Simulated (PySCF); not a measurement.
## Electronic structure of C$_{6}$H$_{12}$N (doublet) in real space

```yaml
atoms:
  - { symbol: C, position_ang: [-0.2894, -1.1040, 1.5552] }
  - { symbol: C, position_ang: [-0.4104, -0.5694, 0.2985] }
  - { symbol: C, position_ang: [0.6692, -0.1729, -0.4752] }
  - { symbol: C, position_ang: [2.1050, -0.2340, -0.0631] }
  - { symbol: N, position_ang: [3.0162, 0.5409, -0.8902] }
  - { symbol: C, position_ang: [-1.7940, -0.3570, -0.2718] }
  - { symbol: C, position_ang: [-2.2652, 1.0724, -0.0056] }
  - { symbol: H, position_ang: [-1.1581, -1.3934, 2.1180] }
  - { symbol: H, position_ang: [0.6663, -1.2557, 2.0213] }
  - { symbol: H, position_ang: [0.4775, 0.2164, -1.4666] }
  - { symbol: H, position_ang: [2.4558, -1.2756, -0.0803] }
  - { symbol: H, position_ang: [2.2170, 0.1209, 0.9676] }
  - { symbol: H, position_ang: [2.7404, 1.5178, -0.8877] }
  - { symbol: H, position_ang: [2.9794, 0.2163, -1.8512] }
  - { symbol: H, position_ang: [-2.4945, -1.0578, 0.1851] }
  - { symbol: H, position_ang: [-1.7859, -0.5400, -1.3485] }
  - { symbol: H, position_ang: [-1.5861, 1.7875, -0.4646] }
  - { symbol: H, position_ang: [-2.2917, 1.2667, 1.0644] }
  - { symbol: H, position_ang: [-3.2612, 1.2301, -0.4129] }
```

Geometry: GFN2-xTB.

Method: UKS B3LYP, pcH-1 on C H N, non-relativistic, mean-field spin-orbit, GIAO (PySCF).

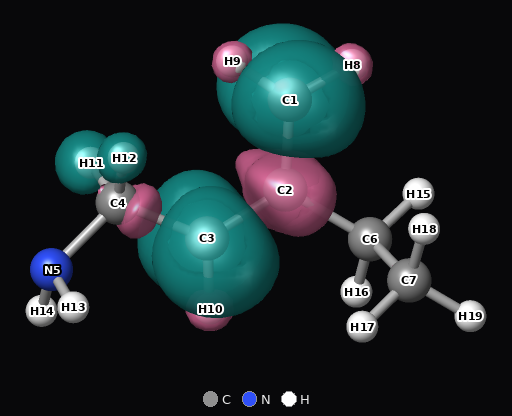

Figure 1. Isosurfaces of the spin density at +0.015 (teal) and −0.015 e/Å³ (pink), seen across its widest extent.

> Describe the spin distribution.

The unpaired spin (1 electron) lies mostly on C3 (about 0.4) and C1 (about 0.4), in electrons by Hirshfeld's partition.

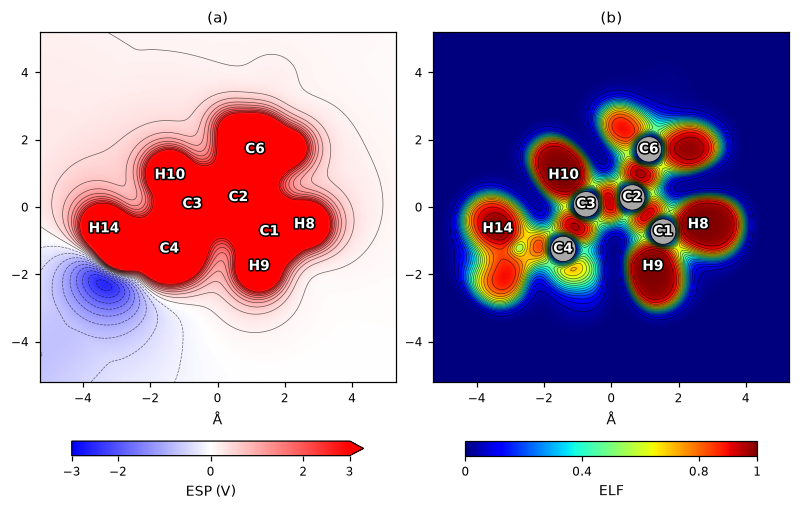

Figure 2. (a) electrostatic potential; (b) ELF on the plane of atoms C1, C2 and C6. Grey discs cover the atomic cores in the ELF map.

> Interpret the plot.

- The plane passes through C and H nuclei.
- C–C (1.37 Å): the ELF peaks at about 0.95 between the atoms; a covalent bond.
- C–C (1.50 Å): the ELF peaks at about 0.95 between the atoms (a covalent bond).
- C–H (1.07 Å): the ELF climbs to about 1 towards the hydrogen, as it does in any bond to H: a covalent bond by its length.
- The ELF also peaks beside N5, away from the bonds: non-bonding electrons, paired or unpaired.
- In this plane, outside the dense part of the molecule, the potential is most negative (−2.5 V) near N5, which lies off the plane.

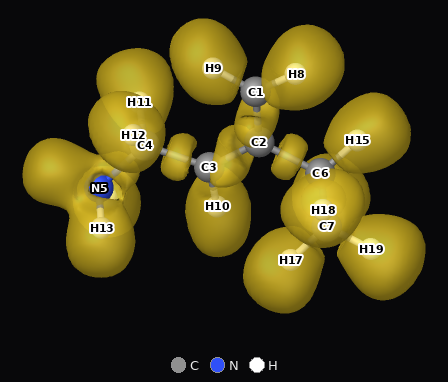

Figure 3. Isosurface of the ELF at 0.75 (yellow), seen at a tilt. Only the valence region is drawn (cores and ρ < 0.01 e/Å³ removed).

> Identify the bonds, lone pairs and shells in this picture.

The surface consists of five regions between bonded C–C atoms (shared pairs), ten regions around hydrogen nuclei and one joined region spread over several atoms (H, N), in which their bonds and any lone pairs are merged. Profiles from the grid: C–N (1.45 Å): the ELF peaks at about 0.95 between the atoms, as expected for a shared electron pair.

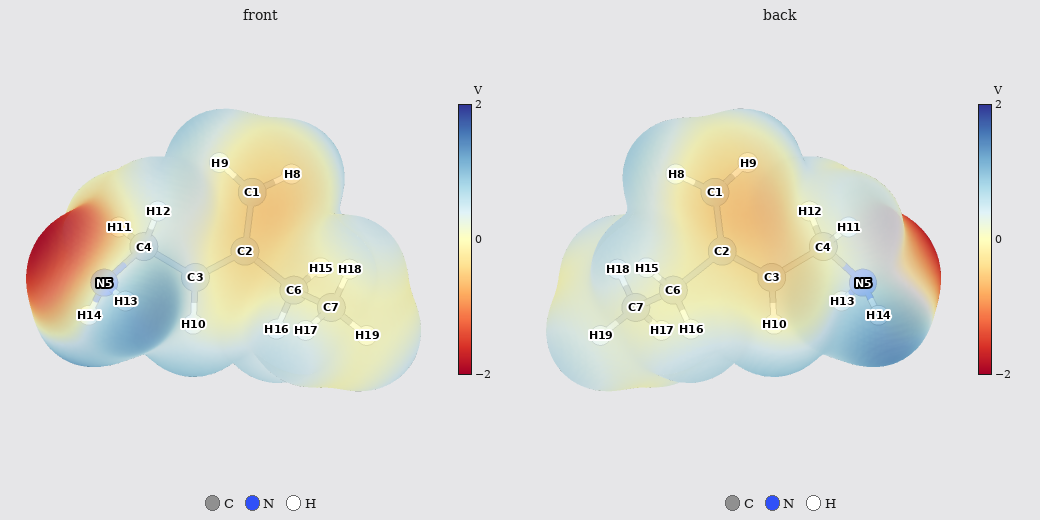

Figure 4. The molecular electrostatic potential painted on the density surface at 0.002 e/bohr³, seen from the front and from behind; the colour scale runs from red (negative) to blue (positive).

> Describe the electrostatic potential map.

The most negative region (about −1.9 V) lies over N5, the most positive (about +1.4 V) over H13 and H14. N5 is a likely acceptor of a hydrogen bond.

Cost: the PySCF run behind this (19 atoms in its input) took 89 s on one thread of Intel Xeon Platinum 8259CL, with a peak memory of 1 GiB. The host was shared, so the time is rough.
